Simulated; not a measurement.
**C2H4FNS (SMILES NC1(F)CS1): density, localisation and related maps**

```xyz
9

N     1.0234    0.9897   -0.1918
C     0.3001   -0.2020   -0.3833
F     1.1562   -1.2099   -0.6939
C    -0.8803   -0.6315    0.3946
S    -1.2280   -0.1210   -1.3205
H     0.4305    1.8022   -0.2610
H     1.5329    0.9878    0.6835
H    -0.9932   -1.6932    0.5867
H    -1.2531    0.0314    1.1685
```

Geometry: PBE0-D4/def2-TZVP.

Computed with isolated molecule in a Gaussian basis; Kohn-Sham density functional theory, functional B2GP-PLYP.

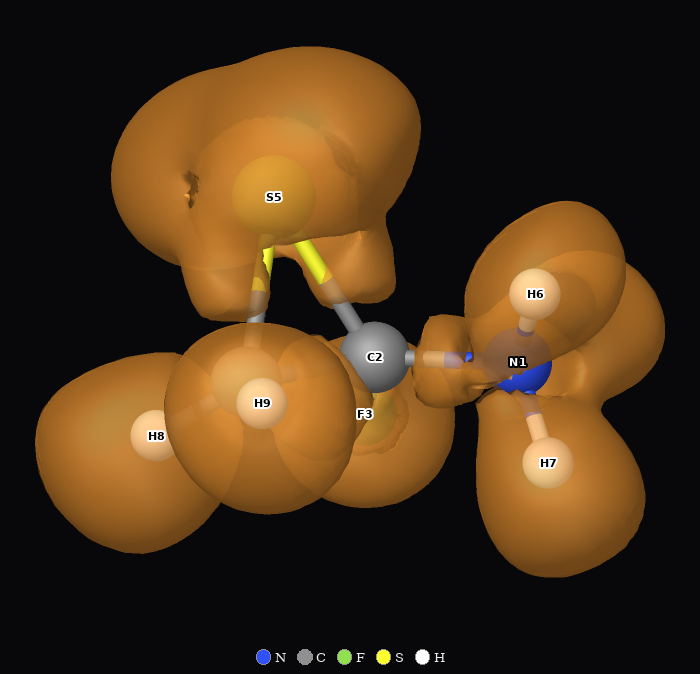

Figure 1. Isosurface of the ELF at 0.75 (orange), seen from one side. Only the valence region is drawn (cores and ρ < 0.01 e/Å³ removed).

Identify the bonds, lone pairs and shells in this picture.

Answer. The surface consists of one region between bonded C–C atoms (shared pairs), two regions around hydrogen nuclei, one region on F in which the atom's valence shell and bonds are merged, one region on S in which the atom's valence shell and bonds are merged and one joined region spread over several atoms (H, N), in which their bonds and any lone pairs are merged. Along the contacts the grid gives the following. C–F (1.36 Å): the ELF peaks at about 0.85 between the atoms; a shared but strongly polarised pair. C–N (1.41 Å): the ELF peaks at about 0.95 between the atoms: a covalent bond.

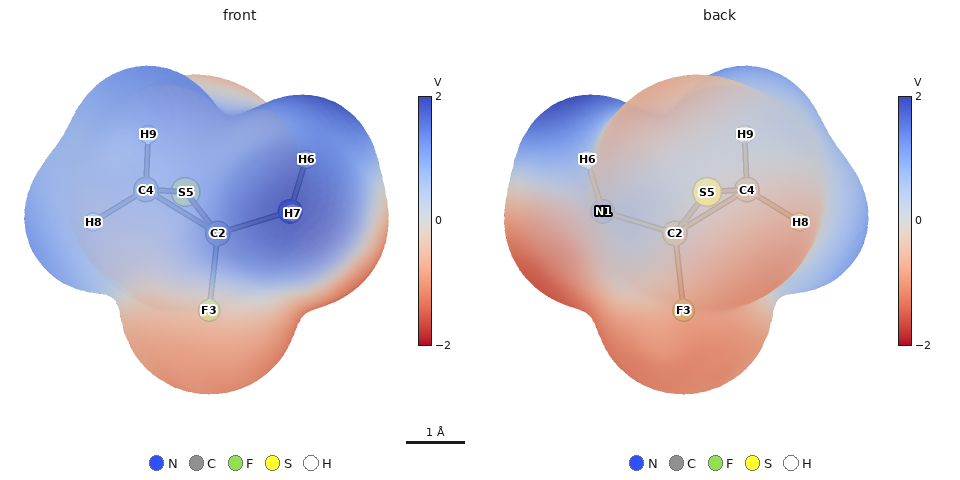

Figure 2. The molecular electrostatic potential painted on the density surface at 0.002 e/bohr³, seen from the front and from behind; red is negative and blue positive.

Describe the electrostatic potential map.

Answer. The most negative region (about −1.5 V) lies over N1, the most positive (about +1.9 V) over H6 and H7. N1 is the likeliest acceptor of a hydrogen bond.

What dipole moment does the calculation give?

Answer. Its dipole moment is 3.08 D.

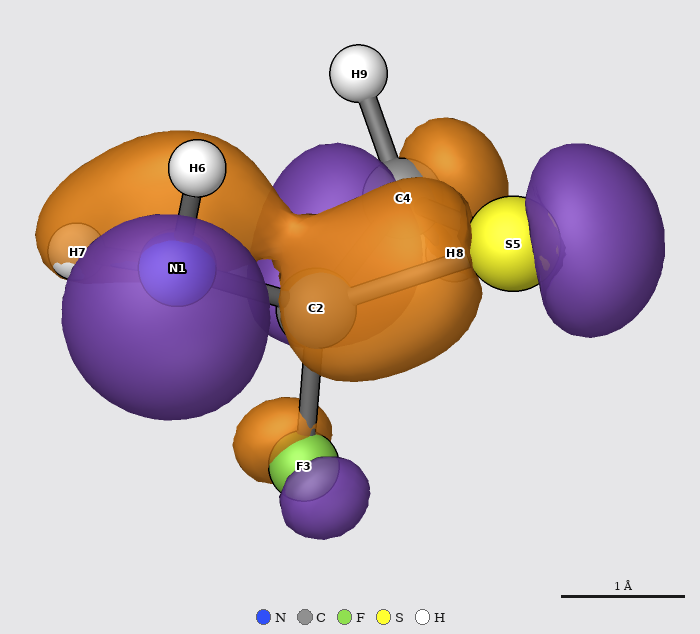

Figure 3. The HOMO−1 at ±0.15 Å⁻³ᐟ² (orange and purple are the two phases), seen at an oblique angle.

Describe this orbital and give its energy.

Answer. It lies mainly on N1 (about 40 %), S5 (about 20 %), C2 (about 15 %) and C4 (about 15 %). Its energy is −9.35 eV.

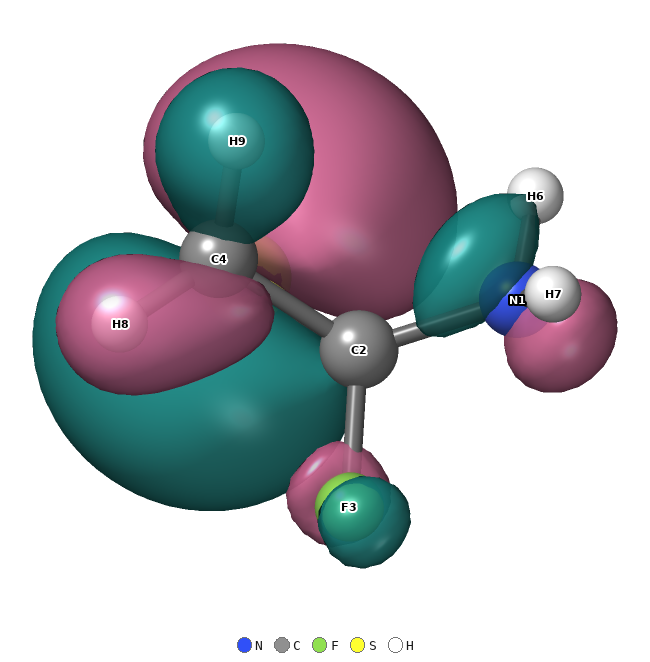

Figure 4. The HOMO at ±0.08 Å⁻³ᐟ² (teal and pink are the two phases), seen across its widest extent.

Describe this orbital and give its energy.

Answer. Its weight (Hirshfeld) is mainly on S5 (about 80 %); largely a lone pair of S5. Its energy is −8.56 eV.

Cost: the run behind this (9 atoms in its input) needed 12 s (wall time) on one thread of Intel Xeon Platinum 8488C (Sapphire Rapids). The command was `dft run in.yaml --threads 1 --pin off --max-ram 2610MiB --events-out events.jsonl --progress --plain --runs-dir runs`. The host was shared, and the program was a development build.
